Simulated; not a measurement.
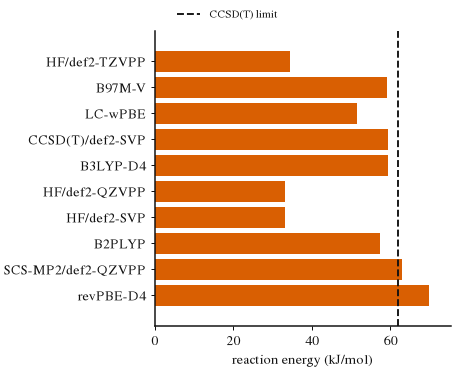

Electronic reaction energy of C₂H₃BBr₂ (BrB1CC1Br) + H₂ ([H][H]) → C₂H₄BBr (BrC1BC1) + HBr (Br) (SMILES in brackets) at several levels (functionals in def2-TZVPP unless a basis is named), isolated molecules at PBE0-D4 triple-zeta geometries, minima by their frequencies, no zero-point or thermal terms. The line is frozen-core CCSD(T) at the basis limit (MP2 extrapolated from triple and quadruple zeta, plus CCSD(T) less MP2 in a smaller set). B2PLYP holds a correlation term that converges slowly with the basis, so part of the distance to the limit is basis error. No dispersion term is added to LC-wPBE and B2PLYP. The distance of CCSD(T)/def2-SVP, HF/def2-SVP and SCS-MP2/def2-QZVPP to the limit includes basis error.

Question: Which level comes closest to the line (CCSD(T) limit), and which misses most?

Answer: Closest SCS-MP2/def2-QZVPP (63.0 kJ/mol), against 61.8 kJ/mol; farthest HF/def2-QZVPP (33.2 kJ/mol).

Question: Give the values.

Answer:
```csv
level,kJ/mol,less CCSD(T) limit
HF/def2-TZVPP,34.4,−27.4
B97M-V,59.1,−2.7
LC-wPBE,51.5,−10.3
CCSD(T)/def2-SVP,59.5,−2.3
B3LYP-D4,59.4,−2.4
HF/def2-QZVPP,33.2,−28.7
HF/def2-SVP,33.2,−28.6
B2PLYP,57.3,−4.5
SCS-MP2/def2-QZVPP,63.0,1.2
revPBE-D4,69.8,7.9
CCSD(T) limit,61.8,0.0
```

Known limits of this run: no scalar relativity up to krypton; outer-core shells are correlated without core-valence functions, which makes the correlated values less sure.
